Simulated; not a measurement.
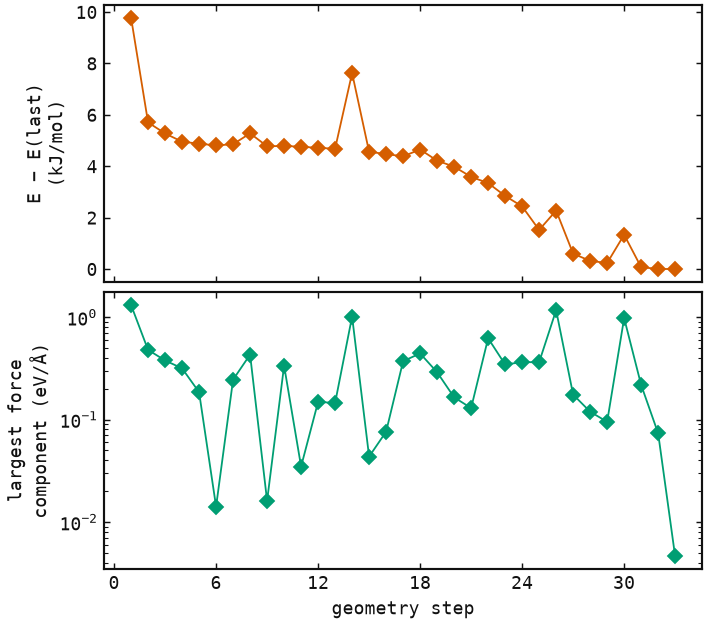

History of a geometry optimisation.

System: CH$_{5}$NO.
Method: RKS PBE0-D4/def2-TZVP.

Question: How did the optimisation end?

Answer: The optimisation met its thresholds at geometry 33, counting the start as the first. The energy fell by about 9.8 kJ/mol from the first step to the last, with a rise at steps 8, 14, 18, 26 and 30. The largest force on an atom goes from about 1.3 eV/Å at the start to 5 × 10⁻³ eV/Å at the end.

Timing: the PBE0-D4/def2-TZVP relaxation behind this (8 atoms in its input) took 49 s of wall time on 2 threads of Arm Neoverse V1. The host was shared with other jobs. The program was a development build.
